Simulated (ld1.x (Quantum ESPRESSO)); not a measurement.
# Pr: generating and testing a TM potential

Task: generate the file, and judge it by its errors in other configurations, its logarithmic derivatives, its ghosts and its cutoff.

Program: ld1.x (Quantum ESPRESSO) 7.5. Reference atom: PBE, scalar-relativistic, spherical and spin-unpolarised. All values are calculated.

## Step 1: The design

Typed settings, in words:

- element: praseodymium (Pr, Z = 59)
- type: norm-conserving Troullier–Martins (Kleinman–Bylander form)
- frozen core: [Xe]
- valence charge: 5
- reference configuration: 4f3 5d0 6s1.5 6p0 (charge +0.5)
- partial waves: 6s (bound): rc 2.70 bohr; 6p (bound, empty): rc 4.05 bohr; 5d (bound, empty): rc 2.95 bohr; 4f (bound): rc 1.75 bohr
- local potential: all-electron potential smoothed inside 2.85 bohr (lloc = -1)
- core correction: not asked for

## Step 2: Generation

Pr.in reads:

```
 &input
   title='Pr', zed=59., rel=1, dft='PBE', iswitch=3,
   config='[Xe] 4f3 5d0 6s1.5 6p0',
   nld=4, rlderiv=4.40, eminld=-2.0, emaxld=5.0, deld=0.02
 /
 &inputp
   pseudotype=2, tm=.true., lloc=-1, rcloc=2.85,
   nlcc=.false.,
   file_pseudopw='Pr.UPF', file_wfcaegen='ae.wfc', file_wfcncgen='nc.wfc', file_beta='beta', file_chi='chi'
 /
4
6S  1  0   1.50   0.00  2.70  2.70  0.0
6P  2  1   0.00   0.00  4.05  4.05  0.0
5D  3  2   0.00   0.00  2.95  2.95  0.0
4F  4  3   3.00   0.00  1.75  1.75  0.0
 &test
   configts(1)='4f3 5d0 6s1.5 6p0'
 /
```

Launch:

```
$ ld1.x < Pr.in > Pr.out
```

What the program wrote to Pr.out (without the banner and most projector matrices):

```text
     Program LD1 v.7.5
     --------------------------- All-electron run ----------------------------

     Pr
     scalar relativistic calculation

     atomic number is 59.00
     dft =PBE   lsd =0 sic =0 latt =0  beta=0.20 tr2=1.0E-14
     Exchange-correlation= PBE
                           (   1   4   3   4   0   0   0)
     mesh =1255 r(mesh) =  99.23220 a.u. xmin = -7.00 dx = 0.01250
     1 Ry =  13.60569312 eV, c = 137.03599908

     n l     nl                  e(Ry)          e(Ha)          e(eV)
     1 0     1S 1( 2.00)     -3073.7378     -1536.8689    -41820.3332
     2 0     2S 1( 2.00)      -494.6551      -247.3276     -6730.1259
     2 1     2P 1( 6.00)      -442.6029      -221.3015     -6021.9193
     3 0     3S 1( 2.00)      -106.8746       -53.4373     -1454.1036
     3 1     3P 1( 6.00)       -90.3909       -45.1954     -1229.8308
     4 0     4S 1( 2.00)       -21.4043       -10.7021      -291.2202
     4 1     4P 1( 6.00)       -16.0204        -8.0102      -217.9682
     3 2     3D 1(10.00)       -67.2598       -33.6299      -915.1160
     5 0     5S 1( 2.00)        -3.0731        -1.5365       -41.8110
     5 1     5P 1( 6.00)        -1.7828        -0.8914       -24.2562
     4 2     4D 1(10.00)        -8.3233        -4.1616      -113.2436
     4 3     4F 1( 3.00)        -0.2937        -0.1469        -3.9960
     5 2     5D 1( 0.00)        -0.3355        -0.1678        -4.5648
     6 0     6S 1( 1.50)        -0.4189        -0.2094        -5.6993
     6 1     6P 1( 0.00)        -0.2312        -0.1156        -3.1452

     final scf error:  8.6E-15 reached in  34 iterations

     Etot =  -18474.500675 Ry,   -9237.250337 Ha, -251358.386778 eV

     Ekin =   19622.448072 Ry,    9811.224036 Ha,  266977.006787 eV
     Encl =  -44810.577210 Ry,  -22405.288605 Ha, -609678.962188 eV
     Eh   =    7145.015101 Ry,    3572.507550 Ha,   97212.882823 eV
     Exc  =    -431.386637 Ry,    -215.693319 Ha,   -5869.314200 eV

     normalization and overlap integrals

     s(1S/1S) =  1.000000  <r> =   0.0241  <r2> =    0.0008  r(max) =   0.0153
     s(2S/2S) =  1.000000  <r> =   0.1031  <r2> =    0.0125  r(max) =   0.0872
     s(2P/2P) =  1.000000  <r> =   0.0905  <r2> =    0.0100  r(max) =   0.0705
     s(3S/3S) =  1.000000  <r> =   0.2723  <r2> =    0.0847  r(max) =   0.2491
     s(3P/3P) =  1.000000  <r> =   0.2704  <r2> =    0.0848  r(max) =   0.2429
     s(4S/4S) =  1.000000  <r> =   0.6225  <r2> =    0.4372  r(max) =   0.5755
     s(4P/4P) =  1.000000  <r> =   0.6594  <r2> =    0.4944  r(max) =   0.6050
     s(3D/3D) =  1.000000  <r> =   0.2475  <r2> =    0.0722  r(max) =   0.2014
     s(5S/5S) =  1.000000  <r> =   1.5077  <r2> =    2.5566  r(max) =   1.3464
     s(5P/5P) =  1.000000  <r> =   1.7653  <r2> =    3.5396  r(max) =   1.5257
     s(4D/4D) =  1.000000  <r> =   0.7273  <r2> =    0.6140  r(max) =   0.6360
     s(4F/4F) =  1.000000  <r> =   1.1911  <r2> =    2.0340  r(max) =   0.6942
     s(5D/5D) =  1.000000  <r> =   3.0811  <r2> =   11.4696  r(max) =   2.2478
     s(6S/6S) =  1.000000  <r> =   4.2723  <r2> =   20.5608  r(max) =   3.7527
     s(6P/6P) =  1.000000  <r> =   5.5544  <r2> =   34.8396  r(max) =   4.7586

     ------------------------ End of All-electron run ------------------------

     --------------------- Generating NC pseudopotential ---------------------

      Generating local potential from pseudized AE potential:
      Matching radius rcloc =   2.8500

      Local pseudo, rcloc= 2.850 Estimated cut-off energy=     2.99 Ry

      Wfc   6S  rcut= 2.711  Using Troullier-Martins method

      Wfc   6P  rcut= 4.045  Using Troullier-Martins method

      Wfc   5D  rcut= 2.923  Using Troullier-Martins method

      Wfc   4F  rcut= 1.729  Using Troullier-Martins method

     ------------------- End of pseudopotential generation -------------------

     [... the all-electron block is printed once more ...]


     Computing logarithmic derivative in   4.38738
     Computing logarithmic derivative in   4.38738
     Computing the partial wave expansion
     R is outside the sphere for l=    0 j= 0.00
     R is outside the sphere for l=    1 j= 0.00
     R is outside the sphere for l=    2 j= 0.00
     R is outside the sphere for l=    3 j= 0.00

     ---------------------- Testing the pseudopotential ----------------------

     Pr
     scalar relativistic calculation

     atomic number is 59.00   valence charge is  5.00
     dft =PBE   lsd =0 sic =0 latt =0  beta=0.20 tr2=1.0E-14
     mesh =1255 r(mesh) =  99.23220 xmin = -7.00 dx = 0.01250

     n l     nl             e AE (Ry)        e PS (Ry)    De AE-PS (Ry)
     4 3     4F   1( 3.00)       -0.29370       -0.29370       -0.00000
     3 2     5D   1( 0.00)       -0.33551       -0.33551       -0.00000
     1 0     6S   1( 1.50)       -0.41889       -0.41889       -0.00000
     2 1     6P   1( 0.00)       -0.23117       -0.23117       -0.00000

     eps = 5.6E-15  iter =  7

     Etot =  -18474.500675 Ry,   -9237.250337 Ha, -251358.386778 eV
     Etotps =   -10.305073 Ry,      -5.152536 Ha,    -140.207656 eV

     Ekin =      50.514561 Ry,      25.257281 Ha,     687.285620 eV
     Encl =     -29.534673 Ry,     -14.767337 Ha,    -401.839703 eV
     Ehrt =       9.701368 Ry,       4.850684 Ha,     131.993838 eV
     Ecxc =      -3.222966 Ry,      -1.611483 Ha,     -43.850690 eV
     Epseu=     -37.763362 Ry,     -18.881681 Ha,    -513.796721 eV

     ---------------------- End of pseudopotential test ----------------------
```

Run time: 2.6 s. Hardware: 1 thread, shared host. This counts the later configuration tests of the new file too.

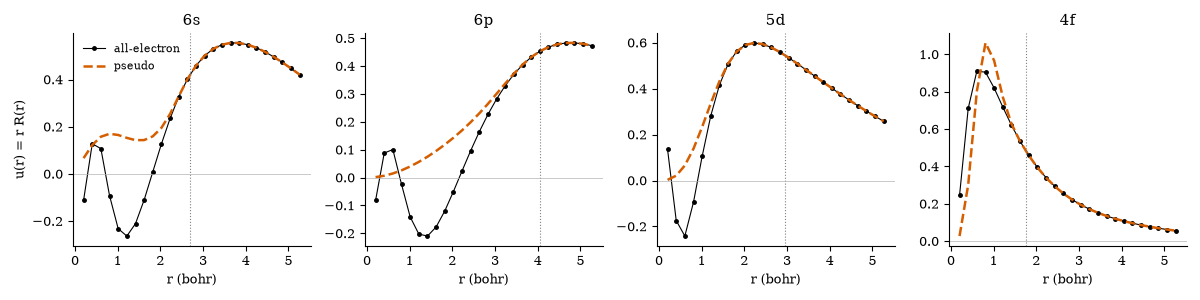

Bound waves of the atom and their pseudo partners (6s, 6p, 5d, 4f), with the matching radii dotted. The curves join 26 sampled radii, too few to resolve the innermost nodes.

(Part 1 of 2 ends here.)
